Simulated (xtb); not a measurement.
**C2H8AlClO (SMILES C[O+](C)[AlH2-][Cl]) at GFN1-xTB**

What is the energy change on altering one bond length of C2H8AlClO at GFN1-xTB? 

The results are computed with xtb 6.7.1.

17 further runs of the same task are left out: 17 set aside as unsound or not needed.

## Step 1: The system as given

C2H8AlClO has 13 atoms, charge 0, and is taken as a singlet. As SMILES, `C[O+](C)[AlH2-][Cl]`. The shape comes from GFN2-xTB, which is rough for such elements, and wasn't checked as a minimum. This is one conformer, not always the lowest.

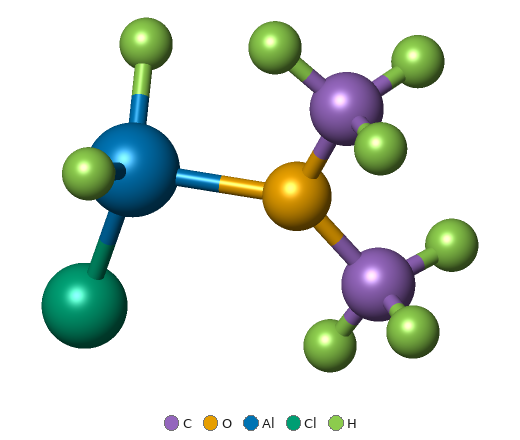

The structure, seen from a chosen angle (carbon purple, oxygen amber, aluminium blue, chlorine teal, hydrogen green).

## Step 2: Energy and gradient at GFN1-xTB

The input, input.xyz:

```xyz
13
start
C     -0.911090    -1.036760    -0.680680
O     -0.062750    -0.104730    -0.040180
C      0.869800    -0.696290     0.840430
Al     0.091540     1.801060    -0.120770
Cl    -1.335100     2.383460    -1.460980
H     -1.502060    -1.587970     0.056120
H     -0.326350    -1.740390    -1.279600
H     -1.573300    -0.465400    -1.328750
H      0.357340    -1.240160     1.638300
H      1.445700     0.124870     1.265830
H      1.536390    -1.373190     0.299580
H     -0.171490     2.080430     1.391040
H      1.581350     1.855050    -0.580350
```

Run with:

```sh
xtb input.xyz --gfn 1 --grad --json > run.log 2> xtb.err
```

The log of the run:

```text
* xtb version 6.7.1
[...]
          :  # basis functions                  48          :
[...]
          :  # electrons                        32          :
[...]
          :  Hamiltonian                  GFN1-xTB          :
[...]
          :  net charge                          0          :
          :  unpaired electrons                  0          :
[...]
   *** convergence criteria satisfied after 10 iterations ***
[...]
         ::                     SUMMARY                     ::
         :::::::::::::::::::::::::::::::::::::::::::::::::::::
         :: total energy             -18.883089410041 Eh    ::
         :: gradient norm              0.043205339016 Eh/a0 ::
         :: HOMO-LUMO gap              6.454073135975 eV    ::
         ::.................................................::
         :: SCC energy               -19.015289490677 Eh    ::
         :: -> electrostatic           0.037533804781 Eh    ::
         :: repulsion energy           0.136892737820 Eh    ::
         :: dispersion energy         -0.004692657184 Eh    ::
         :: halogen bond corr.         0.000000000000 Eh    ::
         :: add. restraining           0.000000000000 Eh    ::
         :: total charge               0.000000000000 e     ::
         :::::::::::::::::::::::::::::::::::::::::::::::::::::
[...]
        16        2.0000           -0.4104405             -11.1687 (HOMO)
        17                         -0.1732577              -4.7146 (LUMO)
[...]
     #   Z sym  total        # sym  WBO       # sym  WBO       # sym  WBO
 ---------------------------------------------------------------------------
     1   6 C    3.892 --     7 H    0.985     6 H    0.985     8 H    0.974
                             2 O    0.915
     2   8 O    2.329 --     3 C    0.917     1 C    0.915     4 Al   0.437
     3   6 C    3.892 --     9 H    0.984    11 H    0.984    10 H    0.961
                             2 O    0.917
     4  13 Al   3.426 --     5 Cl   1.186    12 H    0.878    13 H    0.878
                             2 O    0.437
     5  17 Cl   1.282 --     4 Al   1.186
     6   1 H    1.005 --     1 C    0.985
     7   1 H    1.005 --     1 C    0.985
     8   1 H    1.013 --     1 C    0.974
     9   1 H    1.005 --     3 C    0.984
    10   1 H    1.014 --     3 C    0.961
[...]
          | TOTAL ENERGY              -18.883089410041 Eh   |
          | GRADIENT NORM               0.043205339016 Eh/α |
          | HOMO-LUMO GAP               6.454073135975 eV   |
           -------------------------------------------------
[...]
```

Standard error:

```text
normal termination of xtb
```

It took 0.043 s on 1 thread of AMD EPYC 9R14 (Zen 4), shared host.

## Step 3: The distorted shape

The input, coord:

```
$coord
     -2.143967987707     -1.974495459124     -1.156039956740  c
     -0.540837727142     -0.213214019189      0.054329626083  o
      1.221426370378     -1.331100405473      1.718441348690  c
     -0.249271883373      3.388207131861     -0.097963402301  al
     -2.945230761809      4.488783626843     -2.630593251785  cl
     -3.260739435577     -3.016131396279      0.236310251884  h
     -1.038969533593     -3.304163452195     -2.287834727301  h
     -3.395363524695     -0.894781540558     -2.380714766326  h
      0.253017320552     -2.358865752873      3.226197131745  h
      2.309719645550      0.220667099025      2.522330842105  h
      2.481098907792     -2.610256019232      0.696382974186  h
     -0.746326545934      3.916139919298      2.758943450170  h
      2.988318407177      3.505536447487     -1.096702556427  h
$end
```

Run with:

```sh
xtb coord --grad --gfn 1 --json --uhf 0 | tee xtb.out
```

The log of the run:

```text
* xtb version 6.7.1
[...]
          :  # basis functions                  48          :
[...]
          :  # electrons                        32          :
[...]
          :  Hamiltonian                  GFN1-xTB          :
[...]
          :  net charge                          0          :
          :  unpaired electrons                  0          :
[...]
   *** convergence criteria satisfied after 10 iterations ***
[...]
         ::                     SUMMARY                     ::
         :::::::::::::::::::::::::::::::::::::::::::::::::::::
         :: total energy             -18.874309566279 Eh    ::
         :: gradient norm              0.062438185734 Eh/a0 ::
         :: HOMO-LUMO gap              6.215412644723 eV    ::
         ::.................................................::
         :: SCC energy               -19.002847581451 Eh    ::
         :: -> electrostatic           0.037824543447 Eh    ::
         :: repulsion energy           0.133226672799 Eh    ::
         :: dispersion energy         -0.004688657627 Eh    ::
         :: halogen bond corr.         0.000000000000 Eh    ::
         :: add. restraining           0.000000000000 Eh    ::
         :: total charge              -0.000000000000 e     ::
         :::::::::::::::::::::::::::::::::::::::::::::::::::::
[...]
        16        2.0000           -0.4091735             -11.1342 (HOMO)
        17                         -0.1807613              -4.9188 (LUMO)
[...]
     #   Z sym  total        # sym  WBO       # sym  WBO       # sym  WBO
 ---------------------------------------------------------------------------
     1   6 c    3.891 --     6 h    0.985     7 h    0.985     8 h    0.974
                             2 o    0.914
     2   8 o    2.331 --     3 c    0.915     1 c    0.914     4 al   0.441
     3   6 c    3.891 --     9 h    0.984    11 h    0.984    10 h    0.961
                             2 o    0.915
     4  13 al   3.408 --     5 cl   1.194    12 h    0.872    13 h    0.852
                             2 o    0.441
     5  17 cl   1.302 --     4 al   1.194
     6   1 h    1.005 --     1 c    0.985
     7   1 h    1.005 --     1 c    0.985
     8   1 h    1.013 --     1 c    0.974
     9   1 h    1.005 --     3 c    0.984
    10   1 h    1.017 --     3 c    0.961
[...]
          | TOTAL ENERGY              -18.874309566279 Eh   |
          | GRADIENT NORM               0.062438185734 Eh/α |
          | HOMO-LUMO GAP               6.215412644723 eV   |
           -------------------------------------------------
[...]
```

Standard error:

```text
normal termination of xtb
```

Run time: 0.051 s. Hardware: 1 thread of AMD EPYC 9R14 (Zen 4), shared host.

## Step 4: Summary of results

At GFN1-xTB:

| quantity | value |
| --- | --- |
| first shape: total energy | -18.88309 Eh |
| first shape: dipole moment | 7.16 D |
| first shape: HOMO energy | -11.17 eV |
| first shape: LUMO energy | -4.71 eV |
| first shape: HOMO–LUMO gap | 6.45 eV |
| first shape: dispersion energy | -12.32 kJ/mol |
| first shape: largest force on an atom | 1.723 eV/Å |
| distorted shape: total energy | -18.87431 Eh |
| distorted shape: dipole moment | 7.16 D |
| distorted shape: HOMO energy | -11.13 eV |
| distorted shape: LUMO energy | -4.92 eV |
| distorted shape: HOMO–LUMO gap | 6.22 eV |
| distorted shape: dispersion energy | -12.31 kJ/mol |
| distorted shape: largest force on an atom | 2.447 eV/Å |
| energy change with the Al4–H13 bond stretched from 1.560 to 1.794 Å | 0.239 eV |

With the Al4–H13 bond stretched from 1.560 to 1.794 Å the energy rises by 0.24 eV (5.5 kcal/mol). The first shape isn't relaxed at this level, so the change isn't measured from a minimum. The largest force (first shape) is 1.72 eV/Å: the shape isn't a stationary point for this species at this level. Mulliken charges (first shape) run from -0.34 on O2 to +0.33 on Al4. Mulliken charges (distorted shape) run from -0.34 on O2 to +0.32 on Al4.
